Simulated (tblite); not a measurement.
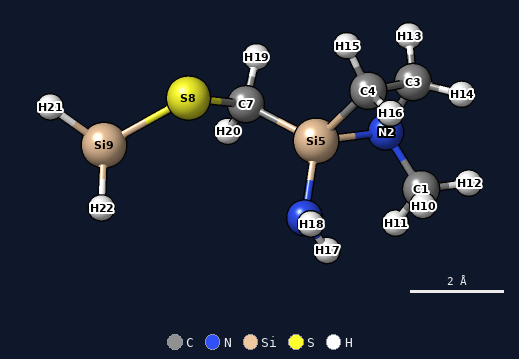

Figure 1. The structure as given in the input (ball-and-stick view, seen on its broad side; atoms are numbered from 1 in the order of the input).

Geometry relaxation, with input and output: C$_{4}$H$_{14}$N$_{2}$SSi$_{2}$ (part 1 of 4)

The run: geometry relaxation of C$_{4}$H$_{14}$N$_{2}$SSi$_{2}$. Method and program: GFN2-xTB geometry optimisation, gas phase (tblite 0.8.0).

It belongs to a series of runs on one base structure; here: H on C replaced by SSiH3.

Input:
```
{"job": {"kind": "relax", "xc": "GFN2-xTB", "basis": "xTB"}, "charge": 0, "multiplicity": 1}
C     -2.408100    -1.402000     0.567700
N     -1.657400    -0.260200     1.040700
C     -2.315100     1.007500     0.854800
C     -1.456300     1.363600    -0.357700
Si    -0.239700     0.011700     0.022000
N     -0.033100    -1.244100    -1.220600
C      1.325600     0.510200     0.861700
S      2.440400     1.226200    -0.367600
Si     4.304500     0.174500    -0.477200
H     -2.535300    -1.291700    -0.520300
H     -1.800400    -2.303600     0.787200
H     -3.396400    -1.495200     1.067900
H     -2.190300     1.713800     1.707700
H     -3.380200     0.830300     0.596200
H     -1.029500     2.393600    -0.262600
H     -2.005900     1.256300    -1.294400
H     -0.458100    -2.146200    -0.945900
H     -0.254100    -0.947200    -2.181800
H      1.126100     1.261900     1.669100
H      1.796900    -0.369900     1.379800
H      5.418400     1.139300    -0.584100
H      4.317600    -0.810500    -1.574600
H      4.425800    -0.591300     0.788000
```

The first line tells a small driver script what to run in tblite; the rest is the geometry in Å.

Hardware: 1 CPU thread, shared host.

Launch command:
```bash
OMP_NUM_THREADS=1 python <driver script> task.json out
```

What the program printed:
```
step      E/eV     max force
  0    -768.33852    3.437
  1    -768.71323    1.103
  2    -768.81554    0.804
  3    -768.88523    0.520
  4    -768.92481    0.559
  5    -768.95217    0.503
  6    -768.97984    0.394
  7    -769.00882    0.500
  8    -769.03223    0.413
  9    -769.04949    0.261
 10    -769.06478    0.286
 11    -769.08060    0.276
 12    -769.09612    0.263
 13    -769.11101    0.260
 14    -769.12599    0.269
 15    -769.14077    0.264
 16    -769.15385    0.237
 17    -769.16494    0.239
 18    -769.17493    0.189
 19    -769.18448    0.214
 20    -769.19391    0.200
 21    -769.20391    0.273
 22    -769.21548    0.284
 23    -769.22908    0.325
 24    -769.24386    0.328
 25    -769.25795    0.294
 26    -769.27041    0.229
 27    -769.28255    0.232
 28    -769.29550    0.294
 29    -769.30872    0.290
 30    -769.31352    0.399
 31    -769.32790    0.309
 32    -769.33497    0.215
 33    -769.34702    0.181
 34    -769.35228    0.197
 35    -769.36349    0.225
 36    -769.37356    0.227
 37    -769.38685    0.241
 38    -769.40304    0.270
 39    -769.42375    0.359
 40    -769.43748    0.393
 41    -769.40810    0.955
 42    -769.46622    0.370
 43    -769.47576    0.228
 44    -769.48941    0.251
 45    -769.50777    0.307
 46    -769.51912    0.309
 47    -769.53536    0.391
 48    -769.54037    0.418
 49    -769.55057    0.234
 50    -769.55777    0.179
 51    -769.57261    0.212
 52    -769.57952    0.190
 53    -769.58739    0.179
 54    -769.59244    0.196
 55    -769.59564    0.329
 56    -769.60136    0.147
 57    -769.60578    0.133
 58    -769.61008    0.140
 59    -769.61325    0.134
 60    -769.61792    0.143
 61    -769.62267    0.157
 62    -769.62746    0.135
 63    -769.63061    0.121
 64    -769.63296    0.121
 65    -769.63507    0.125
 66    -769.63756    0.140
 67    -769.64045    0.265
 68    -769.64422    0.156
 69    -769.64862    0.141
 70    -769.65111    0.110
 71    -769.65415    0.104
 72    -769.65699    0.102
 73    -769.65893    0.078
 74    -769.65989    0.108
 75    -769.66070    0.084
 76    -769.66158    0.077
 77    -769.66349    0.072
 78    -769.66437    0.066
 79    -769.66519    0.057
 80    -769.66559    0.053
 81    -769.66597    0.040
 82    -769.66632    0.055
 83    -769.66669    0.054
 84    -769.66705    0.048
 85    -769.66733    0.037
 86    -769.66763    0.042
 87    -769.66792    0.035
 88    -769.66823    0.053
 89    -769.66857    0.047
 90    -769.66890    0.055
 91    -769.66920    0.040
 92    -769.66948    0.038
 93    -769.66979    0.035
 94    -769.67009    0.036
 95    -769.67031    0.030
 96    -769.67043    0.025
 97    -769.67055    0.024
 98    -769.67068    0.026
 99    -769.67083    0.021
100    -769.67095    0.022
101    -769.67106    0.023
102    -769.67119    0.027
103    -769.67138    0.037
104    -769.67162    0.037
105    -769.67188    0.032
106    -769.67211    0.032
107    -769.67233    0.043
108    -769.67258    0.042
109    -769.67283    0.047
110    -769.67303    0.038
111    -769.67314    0.021
112    -769.67323    0.021
113    -769.67333    0.028
114    -769.67345    0.028
115    -769.67358    0.027
116    -769.67372    0.030
117    -769.67386    0.030
118    -769.67403    0.030
119    -769.67426    0.033
120    -769.67458    0.043
121    -769.67491    0.042
122    -769.67522    0.035
123    -769.67551    0.046
124    -769.67585    0.047
125    -769.67632    0.070
126    -769.67690    0.062
127    -769.67751    0.070
128    -769.67804    0.055
129    -769.67852    0.041
130    -769.67901    0.052
131    -769.67957    0.069
132    -769.68024    0.066
133    -769.68095    0.063
134    -769.68162    0.054
135    -769.68236    0.074
136    -769.68291    0.053
137    -769.68349    0.057
138    -769.68383    0.044
139    -769.68412    0.030
140    -769.68437    0.033
141    -769.68463    0.039
142    -769.68493    0.044
143    -769.68530    0.043
144    -769.68569    0.043
145    -769.68600    0.035
146    -769.68617    0.034
147    -769.68636    0.044
148    -769.68663    0.040
149    -769.68718    0.047
150    -769.68801    0.060
151    -769.68884    0.064
152    -769.68988    0.071
153    -769.69049    0.126
154    -769.69140    0.079
155    -769.69208    0.059
156    -769.69306    0.039
157    -769.69390    0.050
158    -769.69459    0.056
159    -769.69519    0.052
160    -769.69605    0.078
161    -769.69699    0.078
162    -769.69778    0.068
163    -769.69835    0.064
164    -769.69882    0.050
165    -769.69935    0.056
166    -769.69999    0.051
167    -769.70078    0.056
168    -769.70166    0.063
169    -769.70244    0.064
170    -769.70303    0.069
171    -769.70359    0.068
172    -769.70423    0.067
173    -769.70506    0.077
174    -769.70598    0.092
175    -769.70680    0.095
176    -769.70746    0.073
177    -769.70824    0.057
178    -769.70884    0.052
179    -769.70940    0.066
180    -769.70977    0.053
181    -769.71014    0.039
182    -769.71043    0.043
183    -769.71076    0.041
184    -769.71111    0.036
185    -769.71152    0.043
186    -769.71188    0.049
187    -769.71225    0.046
188    -769.71263    0.045
189    -769.71307    0.038
190    -769.71357    0.035
191    -769.71399    0.040
192    -769.71452    0.062
193    -769.71525    0.069
194    -769.71634    0.071
195    -769.71771    0.064
196    -769.71908    0.069
197    -769.71979    0.058
198    -769.72036    0.054
199    -769.72073    0.044
200    -769.72125    0.035
201    -769.72152    0.038
202    -769.72195    0.036
203    -769.72220    0.038
204    -769.72245    0.038
205    -769.72272    0.034
206    -769.72306    0.035
207    -769.72345    0.041
208    -769.72389    0.049
209    -769.72436    0.053
210    -769.72495    0.066
211    -769.72572    0.069
212    -769.72711    0.098
213    -769.72793    0.078
214    -769.72870    0.100
215    -769.72990    0.076
216    -769.73106    0.063
217    -769.73220    0.084
218    -769.73327    0.091
219    -769.73453    0.122
220    -769.73593    0.089
221    -769.73698    0.112
222    -769.73796    0.073
223    -769.73892    0.067
224    -769.74022    0.108
225    -769.74222    0.105
226    -769.74406    0.134
227    -769.74512    0.202
228    -769.74746    0.076
229    -769.74883    0.068
230    -769.75141    0.122
231    -769.75367    0.133
232    -769.75696    0.095
233    -769.75848    0.131
234    -769.76018    0.104
235    -769.76153    0.085
236    -769.76290    0.086
237    -769.76376    0.058
238    -769.76454    0.067
239    -769.76522    0.080
240    -769.76559    0.073
241    -769.76624    0.065
242    -769.76709    0.044
243    -769.76747    0.051
244    -769.76776    0.039
245    -769.76804    0.031
246    -769.76840    0.039
247    -769.76879    0.058
248    -769.76913    0.035
249    -769.76935    0.032
250    -769.76949    0.025
251    -769.76964    0.025
252    -769.76977    0.024
253    -769.76989    0.023
254    -769.77004    0.024
255    -769.77025    0.032
256    -769.77047    0.033
257    -769.77065    0.029
258    -769.77079    0.032
259    -769.77094    0.037
260    -769.77114    0.039
261    -769.77144    0.053
262    -769.77189    0.059
263    -769.77246    0.058
264    -769.77315    0.066
265    -769.77403    0.065
266    -769.77510    0.085
267    -769.77620    0.094
268    -769.77692    0.077
269    -769.77728    0.065
270    -769.77792    0.048
271    -769.77839    0.069
272    -769.77890    0.074
273    -769.77945    0.070
274    -769.78011    0.058
275    -769.78083    0.050
276    -769.78153    0.050
277    -769.78186    0.098
278    -769.78279    0.054
279    -769.78344    0.069
280    -769.78409    0.044
281    -769.78442    0.041
282    -769.78468    0.023
283    -769.78491    0.020
284    -769.78512    0.021
285    -769.78523    0.023
286    -769.78534    0.022
287    -769.78545    0.019
288    -769.78555    0.020
289    -769.78562    0.015
290    -769.78567    0.012
291    -769.78570    0.009
```

Trajectory as extended XYZ (Å, eV, eV/Å), 35 of the 292 frames kept, from step=0 to step=291:
```
23
Properties=species:S:1:pos:R:3:forces:R:3 step=0 energy=-768.33852
C    -2.4081   -1.4020    0.5677   -0.0790  -0.2580   0.5510
N    -1.6574   -0.2602    1.0407    0.0840  -2.3540   2.1210
C    -2.3151    1.0075    0.8548   -0.1880   0.1060  -1.0820
C    -1.4563    1.3636   -0.3577   -0.0330   3.3640  -0.7040
Si   -0.2397    0.0117    0.0220   -0.5400  -1.1840  -1.2540
N    -0.0331   -1.2441   -1.2206   -0.1840   0.3620   0.4860
C     1.3256    0.5102    0.8617    0.9090  -0.6390   2.0350
S     2.4404    1.2262   -0.3676    0.1300   0.5070  -0.3460
Si    4.3045    0.1745   -0.4772    0.3380  -0.5930   0.4840
H    -2.5353   -1.2917   -0.5203   -0.4500  -0.4400   0.1700
H    -1.8004   -2.3036    0.7872   -0.5300   0.4080  -0.1600
H    -3.3964   -1.4952    1.0679    0.6200   0.1060  -0.2710
H    -2.1903    1.7138    1.7077   -0.1810  -0.7020  -0.4840
H    -3.3802    0.8303    0.5962    0.4810   0.4650   0.3610
H    -1.0295    2.3936   -0.2626   -0.5330  -0.4830  -0.5530
H    -2.0059    1.2563   -1.2944    0.1530   0.2580   0.1150
H    -0.4581   -2.1462   -0.9459    0.3980   0.8750  -0.6880
H    -0.2541   -0.9472   -2.1818    0.1040  -0.5660   0.8050
H     1.1261    1.2619    1.6691    0.3000  -0.4640  -0.7970
H     1.7969   -0.3699    1.3798   -0.1800   0.8340  -0.5820
H     5.4184    1.1393   -0.5841   -0.4590  -0.1690  -0.0330
H     4.3176   -0.8105   -1.5746   -0.0840   0.3040   0.1230
H     4.4258   -0.5913    0.7880   -0.0770   0.2600  -0.2970
23
Properties=species:S:1:pos:R:3:forces:R:3 step=9 energy=-769.04949
C    -2.4334   -1.4563    0.6222   -0.0670   0.0700  -0.0540
N    -1.6403   -0.3280    1.0581    0.0260  -0.0380   0.0460
C    -2.2813    0.9836    0.7959    0.0250  -0.1110  -0.0110
C    -1.4397    1.4810   -0.3943   -0.0610   0.0300   0.0380
Si   -0.2538    0.0279    0.0059   -0.1030   0.0630  -0.2150
N     0.0044   -1.2012   -1.1906    0.1190  -0.0320  -0.1150
C     1.3680    0.4665    0.8801   -0.1320   0.0160   0.0020
S     2.4510    1.2557   -0.3606    0.0640   0.1150  -0.1490
Si    4.2691    0.1292   -0.4217    0.1190  -0.0470  -0.0030
H    -2.6444   -1.3781   -0.4516   -0.1710  -0.1740  -0.0740
H    -1.8900   -2.3879    0.7936   -0.0700   0.1690   0.1210
H    -3.3934   -1.4923    1.1383    0.1040   0.0150   0.1850
H    -2.1647    1.6107    1.6867   -0.0060  -0.0760  -0.1410
H    -3.3446    0.8617    0.5881    0.0150   0.0690  -0.0500
H    -1.1114    2.5120   -0.3461    0.1190   0.0610   0.2240
H    -1.9820    1.3884   -1.3336    0.0170  -0.1760   0.0110
H    -0.3945   -2.1084   -1.0020    0.0510   0.0140   0.0820
H    -0.1959   -0.9728   -2.1504    0.1230   0.0940  -0.0950
H     1.1871    1.2370    1.6197    0.0250   0.0100   0.1810
H     1.8806   -0.3646    1.3451    0.0250  -0.0660  -0.0390
H     5.3191    1.1276   -0.5910   -0.0600  -0.0140   0.0460
H     4.2783   -0.7682   -1.5752   -0.0890  -0.0320   0.0830
H     4.4070   -0.5965    0.8394   -0.0720   0.0400  -0.0740
23
Properties=species:S:1:pos:R:3:forces:R:3 step=17 energy=-769.16494
C    -2.4883   -1.4843    0.6647   -0.0090  -0.0440   0.0960
N    -1.6385   -0.3518    0.9219   -0.0680  -0.0180   0.0760
C    -2.2717    0.9643    0.7437   -0.0560   0.0060   0.0690
C    -1.4186    1.5263   -0.3971   -0.0530   0.0120   0.0380
Si   -0.2359    0.0637   -0.0603   -0.1230  -0.0540  -0.1240
N     0.1178   -1.1581   -1.2391    0.0510  -0.0590  -0.0800
C     1.3705    0.4833    0.8529   -0.0490  -0.0830   0.0930
S     2.4500    1.3000   -0.3684    0.0370   0.2120  -0.1050
Si    4.2318    0.1219   -0.4059    0.0670  -0.0070  -0.0070
H    -2.8494   -1.5329   -0.3788    0.0490   0.0490   0.1420
H    -1.9471   -2.4021    0.8821    0.0700  -0.0310  -0.0020
H    -3.3596   -1.4436    1.3212    0.0050   0.0100   0.0120
H    -2.1436    1.5399    1.6619   -0.0570   0.0320   0.0560
H    -3.3360    0.8869    0.5282   -0.0460  -0.0310  -0.0750
H    -1.1196    2.5587   -0.2581    0.0970  -0.0070  -0.1000
H    -1.9473    1.4210   -1.3418    0.0730   0.1370  -0.0320
H    -0.2981   -2.0529   -1.0260    0.0240  -0.0390  -0.0440
H    -0.0442   -0.9576   -2.2126    0.1010   0.0700  -0.0450
H     1.2392    1.1864    1.6672   -0.0920   0.0840   0.0320
H     1.8945   -0.3784    1.2378   -0.0060  -0.2080   0.0250
H     5.2669    1.1364   -0.5658    0.0170  -0.1130  -0.0060
H     4.1833   -0.8037   -1.5367   -0.0010   0.0120   0.0830
H     4.3392   -0.5966    0.8651   -0.0340   0.0700  -0.1010
23
Properties=species:S:1:pos:R:3:forces:R:3 step=26 energy=-769.27041
C    -2.5182   -1.5084    0.8142    0.0240  -0.0250   0.0120
N    -1.6627   -0.3517    0.8159   -0.1290  -0.0160  -0.0480
C    -2.3061    0.9638    0.6837    0.0200  -0.0100   0.0090
C    -1.3929    1.5742   -0.3957    0.0050  -0.0590  -0.0160
Si   -0.2651    0.0489   -0.1592   -0.0970  -0.0180   0.0290
N     0.2482   -1.1259   -1.3298   -0.0930   0.0270   0.0010
C     1.3252    0.4456    0.8005   -0.0200  -0.0260   0.1000
S     2.4254    1.4012   -0.3032    0.1330   0.0740  -0.1710
Si    4.1628    0.1670   -0.4132    0.1210  -0.1460   0.0740
H    -3.0224   -1.6477   -0.1567   -0.0080   0.0390   0.0850
H    -1.9389   -2.4051    1.0188    0.1330  -0.0080   0.0120
H    -3.2910   -1.4271    1.5858    0.1140   0.1000  -0.0340
H    -2.2533    1.4774    1.6491    0.0200   0.1180  -0.0990
H    -3.3612    0.8863    0.4047    0.1020  -0.0290  -0.1310
H    -0.9936    2.5650   -0.2008   -0.0580  -0.0560   0.1430
H    -1.8896    1.6031   -1.3618   -0.0540   0.0160   0.0170
H    -0.1497   -2.0436   -1.1955   -0.0070   0.0060  -0.1550
H     0.2520   -0.8875   -2.3092    0.0090  -0.0290   0.0460
H     1.1852    1.0789    1.6665   -0.1670   0.0530   0.1350
H     1.8342   -0.4538    1.1165    0.1110  -0.1060   0.0140
H     5.3091    1.0525   -0.5768   -0.1330  -0.0060  -0.0670
H     4.0704   -0.8501   -1.4581   -0.0560   0.1080  -0.0750
H     4.2277   -0.5359    0.8603    0.0310  -0.0070   0.1200
23
Properties=species:S:1:pos:R:3:forces:R:3 step=34 energy=-769.35228
C    -2.5049   -1.5147    0.9390    0.0250   0.0010  -0.0120
N    -1.6867   -0.3532    0.7353   -0.0960   0.0330  -0.0400
C    -2.3374    0.9511    0.6082    0.0280   0.0820  -0.0880
C    -1.3749    1.5919   -0.3993    0.1340   0.0020  -0.1150
Si   -0.2833    0.0236   -0.2233   -0.1170  -0.0010  -0.0650
N     0.2732   -1.1064   -1.4140   -0.0080   0.0000  -0.1490
C     1.2913    0.4109    0.7789   -0.0910  -0.0620   0.0330
S     2.4260    1.4251   -0.2438   -0.0140   0.1430  -0.0320
Si    4.1260    0.1449   -0.3717    0.0710  -0.0380  -0.0010
H    -3.1422   -1.7265    0.0641    0.0710   0.0240   0.0420
H    -1.8702   -2.3797    1.1187    0.0130  -0.0050   0.0140
H    -3.1713   -1.3770    1.7961    0.1240   0.0340   0.0310
H    -2.3467    1.4813    1.5665   -0.0830  -0.0920   0.0000
H    -3.3629    0.8772    0.2326    0.0370  -0.0820   0.0350
H    -0.9264    2.5296   -0.0808   -0.0690  -0.0460   0.0300
H    -1.8601    1.7604   -1.3576    0.1010  -0.0440   0.0040
H    -0.0665   -2.0562   -1.4152   -0.1010   0.1660  -0.0340
H     0.4934   -0.8050   -2.3521   -0.0570  -0.0300   0.1720
H     1.0786    0.9804    1.6780    0.0630   0.0480   0.0230
H     1.8226   -0.4930    1.0458    0.0040  -0.0830   0.1270
H     5.2831    0.9904   -0.6358   -0.1050   0.0080   0.0290
H     3.9511   -0.8262   -1.4509   -0.0330  -0.0140   0.0640
H     4.1833   -0.5021    0.9372    0.1020  -0.0450  -0.0700
```

The GFN2-xTB geometry optimisation behind this (23 atoms in its input) took 14 s (wall time) on one thread of Intel Xeon at 2.5 GHz, with a peak memory of 0.18 GiB. The machine was shared with other jobs.
